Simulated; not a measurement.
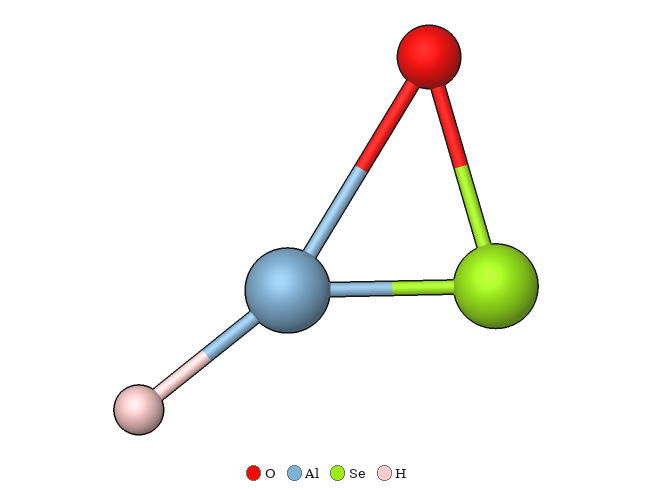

The picture shows the input geometry.

The calculation was set up as follows.

```yaml
crystal:
  periodic: [false, false, false]
  atoms:
    - {symbol: O, position_ang: [0.364583, -1.683823, 0.609088]}
    - {symbol: Al, position_ang: [0.182037, 0.434873, -0.074869]}
    - {symbol: Se, position_ang: [-1.121767, -0.663379, -0.138016]}
    - {symbol: H, position_ang: [0.575148, 1.912339, -0.396193]}
basis:
  gaussian: {orbitals: def2-SVP}
hamiltonian: {xc: pbe, dispersion: d4}
relax: {f_tol: 0.03, max_steps: 250}
```

Command:

```sh
dft run in.yaml --threads 2 --pin off --events-out ev --progress --plain --max-ram 4352MiB
```

Result (its end):

```
mean field -73982.44428699 eV, -2718.8046804449 hartree, gradient 6.1e-5 eV, S^2 0.000000; 1 other end points of the search recorded, 0 dependent functions left out
the calculation of the forces begins
reference -73982.44431976 eV, -2718.8046816495 hartree; 28, 28 occupied and 41, 41 virtual orbitals, 740 factors
Total energy: -73982.52614382 eV, -2718.8076886282 hartree
Atom 0 at     0.447471    -1.178985     0.483859 Å, force     0.001554     0.002666    -0.000315 eV/Å
Atom 1 at     0.173884     0.439664    -0.078633 Å, force    -0.012581    -0.012664    -0.000057 eV/Å
Atom 2 at    -1.493653    -1.100150    -0.119374 Å, force     0.011795     0.012454    -0.000160 eV/Å
Atom 3 at     0.872299     1.839482    -0.285842 Å, force    -0.000768    -0.002456     0.000532 eV/Å
Dipole moment:     0.061628     0.621156    -0.166075 e Å
```

Time and hardware: the run behind this (4 atoms in its input) needed 6.5 s (wall time) on 2 threads of Arm Neoverse V2. The host was shared, and the program was a development build.
